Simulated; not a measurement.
Consider VO2 (1T sheet).

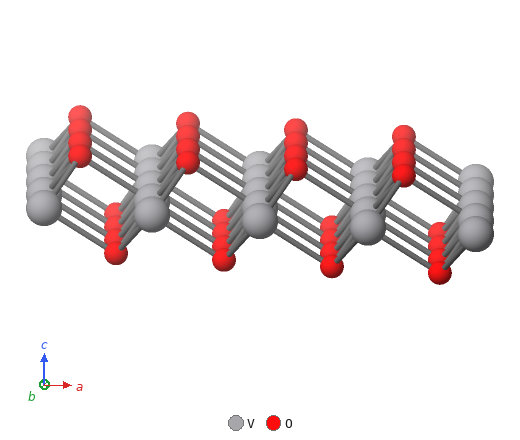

The structure (vanadium grey, oxygen red). 4×4×1 cells are drawn. Some periodic images of atoms are drawn too.

The cell holds 3 atoms: 1 V and 2 O. Cell: a = 2.785 Å, b = 2.785 Å, c = 28.557 Å, α = 90.0°, β = 90.0°, γ = 120.0°. Vacuum lies along c.

```xyz
3
Lattice="1.9692 -1.9692 0.0000 -1.9692 0.0000 -1.9692 16.4876 16.4876 -16.4876" Properties=species:S:1:pos:R:3
V     5.3055    5.3055   -5.3055
O     5.2369    5.2369   -7.2061
O     5.3740    3.4048   -5.3740
```

The structure was relaxed with LDA. The structure was generated from a model, not taken from a measurement. The runs that relaxed it are not among those shown. The program's search for lower electronic states was switched off, so nothing shows that the state found is the lowest. PAW set soft_2, made with PBE.

A constrained-RPA run (non-magnetic LDA; V d + anion p, bands v7 to c4, 6×6×1 mesh, medium accuracy) builds 11 functions on bands 12 eV wide, with 13.0 electrons in the window. The bare on-site interaction is 20.7 eV and the bare J 0.74 eV.

Q: What U and J survive the screening?

On the V d shell, U = 13.21 eV (64 % of the bare value), U′ = 11.97 eV, J = 0.61 eV.

The parent state is non-magnetic and the interaction static (zero frequency); U depends on the window and the orbitals, so it belongs to this model alone. A window that holds the anion p bands defines a model with explicit ligands; its U belongs to that model and is not the U of DFT+U.

The run (SCF and constrained RPA, LDA, VO2, 3 atoms, k-mesh 9×9×1, cutoff 420 eV, screening k-mesh 6×6×1) took 93 s on 8 threads of Arm Neoverse V2, shared host.

[Paths, hosts, dates, memory and timing lines, banners, echoed tables and standing remarks are left out of the program output.]

[Logs are printed without paths, hosts, clocks, repeated set-up lines and the standing remarks that a program may print on its own settings, such as how far it seeks lower states.]

[Runs of the session that timed out or met a known fault of the program may be left out.]

[Hosts, paths, dates, database ids (printed as entryN), source tags and the programs' standing remarks are cut or masked in the printed files.]
